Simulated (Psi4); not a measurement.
**Single-point calculation, with input and output: C2H**

System: C2H, multiplicity 2.
Method: B3LYP/def2-SVP, UKS, dispersion D3(BJ) (Psi4 1.11).

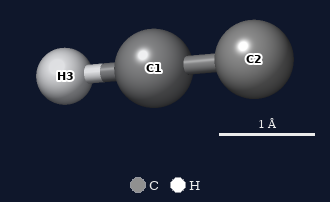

**Figure 1.** The structure (ball-and-stick view, seen at a tilt; atoms are numbered from 1 in the order of the input). Bond lengths as drawn: C–C 1.20 Å and C–H 1.06 Å.

Key numbers:

```tsv
quantity	value
outcome	converged
total energy	−76.551244 hartree
dispersion energy	−0.001783 hartree
basis functions	33
⟨S²⟩	0.773
dipole moment	0.73 D
hardware	1 thread of AMD EPYC (Zen 3), 32 GiB of memory available, shared host
wall time	4.8 s
peak memory	0.26 GiB
```

Input (c2h.py):
```python
import psi4

psi4.set_memory('1600 MB')
psi4.set_num_threads(1)
psi4.set_output_file('run.log', False)

with open('c2h.xyz') as f:
    atoms = ''.join(f.readlines()[2:])
geom = psi4.geometry('0 2\n' + atoms + 'symmetry c1')

psi4.set_options(dict(basis='def2-SVP', reference='uks'))

result, w = psi4.energy("b3lyp-d3bj", molecule=geom, return_wfn=True)
print('E =', round(result, 9))
```

File c2h.xyz:
```
3
C2H
C      0.155500    -0.542100     0.200400
C     -0.155500     0.542100    -0.200400
H      0.432200    -1.506500     0.556900
```

Launch command:
```bash
python c2h.py
```

What the program printed:
```
h
    h
    h

    -----------------------------------------------------------------------

    Memory:     1.5 GiB
    Threads:    1
                ecpint, einsums, f̶o̶r̶t̶e̶, gauxc, gcp, g̶d̶m̶a̶, geometric, g̶p̶u̶_̶d̶f̶c̶c̶,
                i̶n̶t̶e̶g̶r̶a̶t̶o̶r̶x̶x̶, i̶p̶i̶, libefp, m̶d̶i̶, m̶p̶2̶d̶, m̶r̶c̶c̶, ooo,
                o̶p̶e̶n̶f̶e̶r̶m̶i̶o̶n̶p̶s̶i̶4̶, pcmsolver, p̶s̶i̶4̶f̶o̶c̶k̶c̶i̶, p̶s̶i̶x̶a̶s̶,
                p̶y̶e̶i̶n̶s̶u̶m̶s̶, r̶e̶s̶p̶, s̶i̶m̶i̶n̶t̶, s̶n̶s̶m̶p̶2̶,
                v̶2̶r̶d̶m̶_̶c̶a̶s̶s̶c̶f̶

   => Loading Basis Set <=

    Name: DEF2-SVP
    Role: ORBITAL
    Keyword: BASIS

   => B3LYP-D3(BJ): Empirical Dispersion <=

        s6 =       1.000000
        s8 =       1.988900
        a1 =       0.398100
        a2 =       4.421100

         ---------------------------------------------------------
                                   SCF
                              UKS Reference
                        1 Threads,   1525 MiB Core
         ---------------------------------------------------------

  ==> Geometry <==

    Molecular point group: c1
    Full point group: C1

    Geometry (in Angstrom), charge = 0, multiplicity = 2:

       Center              X                  Y                   Z               Mass
    ------------   -----------------  -----------------  -----------------  -----------------
         C           -0.000002491791    -0.000000737382    -0.531478288962    12.000000000000
         C           -0.000002491791    -0.000000737382     0.665539371727    12.000000000000
         H            0.000059338662     0.000017559766    -1.596242345381     1.007825032230

  Running in c1 symmetry.

  Rotational constants: A = 5496617804.87922  B =      1.49542  C =      1.49542 [cm^-1]
  Rotational constants: A = 164784456241130.65625  B =  44831.44262  C =  44831.44260 [MHz]
  Nuclear repulsion =   20.300598497508108

  Charge       = 0
  Multiplicity = 2
  Electrons    = 13
  Nalpha       = 7
  Nbeta        = 6

  ==> Algorithm <==

  SCF Algorithm Type is DF.
  DIIS enabled.
  MOM disabled.
  Fractional occupation disabled.
  Guess Type is SAD.
  Energy threshold   = 1.00e-06
  Density threshold  = 1.00e-06
  Integral threshold = 1.00e-12

  ==> Primary Basis <==

  Basis Set: DEF2-SVP
    Blend: DEF2-SVP
    Number of shells: 15
    Number of basis functions: 33
    Number of Cartesian functions: 35
    Spherical Harmonics?: true
    Max angular momentum: 2

  ==> DFT Potential <==

   => LibXC <=

    Version 7.1.2

   => Composite Functional: B3LYP-D3BJ2B <=

    B3LYP-d3bj2b Hyb-GGA Exchange-Correlation Functional

    Deriv               =              1
    GGA                 =           TRUE
    Meta                =          FALSE

    Exchange Hybrid     =           TRUE
    MP2 Hybrid          =          FALSE

   => Exchange Functionals <=

    0.0800   Slater exchange
    0.7200         Becke 88

   => Exact (HF) Exchange <=

    0.2000               HF

   => Correlation Functionals <=

    0.1900   Vosko, Wilk & Nusair (VWN5_RPA)
    0.8100   Lee, Yang & Parr

   => LibXC Density Thresholds  <==

    XC_HYB_GGA_XC_B3LYP:  1.00E-15

   => Molecular Quadrature <=

    Radial Scheme          =       TREUTLER
    Pruning Scheme         =           NONE
    Nuclear Scheme         =       TREUTLER

    Blocking Scheme        =         OCTREE
    BS radius alpha        =              1
    Pruning alpha          =              1
    Radial Points          =             75
    Spherical Points       =            302
    Total Points           =          64961
    Total Blocks           =            545
    Max Points             =            256
    Max Functions          =             33
    Weights Tolerance      =       1.00E-15

   => Loading Basis Set <=

    Name: (DEF2-SVP AUX)
    Role: JKFIT
    Keyword: DF_BASIS_SCF

  ==> Integral Setup <==

  DFHelper Memory: AOs need 0.002 GiB; user supplied 1.057 GiB.
  SCF_SUBTYPE=INCORE selected. In-core MEM_DF algorithm will be used.
  Using in-core AOs.

  ==> MemDFJK: Density-Fitted J/K Matrices <==

    J tasked:                   Yes
    K tasked:                   Yes
    wK tasked:                   No
    Memory [MiB]:              1082
    Algorithm:                 Core
    Schwarz Cutoff:           1E-12
    Mask sparsity (%):       0.0000
    Fitting Condition:        1E-10

   => Auxiliary Basis Set <=

  Basis Set: (DEF2-SVP AUX)
    Blend: DEF2-UNIVERSAL-JKFIT
    Number of shells: 56
    Number of basis functions: 168
    Number of Cartesian functions: 198
    Spherical Harmonics?: true
    Max angular momentum: 4

  Cached 100.0% of DFT collocation blocks in 0.060 [GiB].

  Minimum eigenvalue in the overlap matrix is 2.0624423470E-03.
  Reciprocal condition number of the overlap matrix is 5.2584621081E-04.
    Using symmetric orthogonalization.

  ==> Pre-Iterations <==

  SCF Guess: Superposition of Atomic Densities via on-the-fly atomic UHF (no occupation information).

   -------------------------
    Irrep   Nso     Nmo
   -------------------------
     A         33      33
   -------------------------
    Total      33      33
   -------------------------

  ==> Iterations <==

                           Total Energy        Delta E     RMS |[F,P]|

   @DF-UKS iter SAD:   -76.05781552368722   -7.60578e+01   0.00000e+00
   @DF-UKS iter   1:   -76.39940773125991   -3.41592e-01   1.55264e-02 DIIS/ADIIS
   @DF-UKS iter   2:   -76.29715139865870    1.02256e-01   1.98875e-02 DIIS/ADIIS
   @DF-UKS iter   3:   -76.51796885978872   -2.20817e-01   7.19617e-03 DIIS/ADIIS
   @DF-UKS iter   4:   -76.55058441974873   -3.26156e-02   8.77158e-04 DIIS/ADIIS
   @DF-UKS iter   5:   -76.55114725590418   -5.62836e-04   1.45105e-04 DIIS/ADIIS
   @DF-UKS iter   6:   -76.55121459213126   -6.73362e-05   7.14652e-05 DIIS
   @DF-UKS iter   7:   -76.55124327832446   -2.86862e-05   1.16196e-05 DIIS
   @DF-UKS iter   8:   -76.55124363469882   -3.56374e-07   1.47330e-06 DIIS
   @DF-UKS iter   9:   -76.55124363728602   -2.58720e-09   2.61617e-07 DIIS
  Energy and wave function converged.

  ==> Post-Iterations <==

   Electrons on quadrature grid:
      Nalpha   =    7.0000002351 ; deviation = 2.351e-07
      Nbeta    =    6.0000002170 ; deviation = 2.170e-07
      Ntotal   =   13.0000004520 ; deviation = 4.520e-07

   @Spin Contamination Metric:   2.329233857E-02
   @S^2 Expected:                7.500000000E-01
   @S^2 Observed:                7.732923386E-01
   @S   Expected:                5.000000000E-01
   @S   Observed:                5.000000000E-01

    Orbital Energies [Eh]
    ---------------------

    Alpha Occupied:

       1A    -10.249023     2A    -10.212021     3A     -0.765470
       4A     -0.551598     5A     -0.400423     6A     -0.316623
       7A     -0.316623

    Alpha Virtual:

       8A      0.024222     9A      0.024222    10A      0.088205
      11A      0.270536    12A      0.368823    13A      0.395470
      14A      0.456798    15A      0.456798    16A      0.579163
      17A      0.579163    18A      0.629698    19A      0.936408
      20A      1.030426    21A      1.267849    22A      1.267849
      23A      1.512974    24A      1.512975    25A      1.788611
      26A      1.788611    27A      1.914816    28A      1.914816
      29A      1.996487    30A      2.552759    31A      2.676066
      32A      2.676066    33A      3.545292

    Beta Occupied:

       1A    -10.227007     2A    -10.211901     3A     -0.747002
       4A     -0.543557     5A     -0.302697     6A     -0.302697

    Beta Virtual:

       7A     -0.189617     8A      0.048034     9A      0.048034
      10A      0.088515    11A      0.272661    12A      0.406508
      13A      0.452089    14A      0.462523    15A      0.462523
      16A      0.590907    17A      0.590907    18A      0.628624
      19A      0.962038    20A      1.046987    21A      1.284578
      22A      1.284578    23A      1.526563    24A      1.526564
      25A      1.827653    26A      1.827653    27A      1.930966
      28A      1.930966    29A      2.030290    30A      2.606045
      31A      2.705145    32A      2.705145    33A      3.570758

    Final Occupation by Irrep:
              A
    DOCC [     6 ]
    SOCC [     1 ]
    NA   [     7 ]
    NB   [     6 ]

  @DF-UKS Final Energy:   -76.55124363728602

   => Energetics <=

    Nuclear Repulsion Energy =             20.3005984975081084
    One-Electron Energy =                -142.1011508453869681
    Two-Electron Energy =                  54.2098080340917718
    DFT Exchange-Correlation Energy =      -8.9587158565022698
    Empirical Dispersion Energy =          -0.0017834669966635
    VV10 Nonlocal Energy =                  0.0000000000000000
    Total Energy =                        -76.5512436372860350

  UHF NO Occupations:
  HONO-2 :    5  A 1.9942795
  HONO-1 :    6  A 1.9942795
  HONO-0 :    7  A 1.0000000
  LUNO+0 :    8  A 0.0057205
  LUNO+1 :    9  A 0.0057205
  LUNO+2 :   10  A 0.0001553
  LUNO+3 :   11  A 0.0000825

Computation Completed

Properties will be evaluated at   0.000000,   0.000000,   0.000000 [a0]

Properties computed using the SCF density matrix

 Multipole Moments:

 ------------------------------------------------------------------------------------
     Multipole            Electronic (a.u.)      Nuclear  (a.u.)        Total (a.u.)
 ------------------------------------------------------------------------------------

 L = 1.  Multiply by 2.5417464519 to convert [e a0] to [Debye]
 Dipole X            :         -0.0000537            0.0000556            0.0000019
 Dipole Y            :         -0.0000159            0.0000165            0.0000006
 Dipole Z            :          1.2094250           -1.4964285           -0.2870035
 Magnitude           :                                                    0.2870035

 ------------------------------------------------------------------------------------

	total time  =          3 seconds =       0.05 minutes
```

Standard output:
```
E = -76.551243637
```
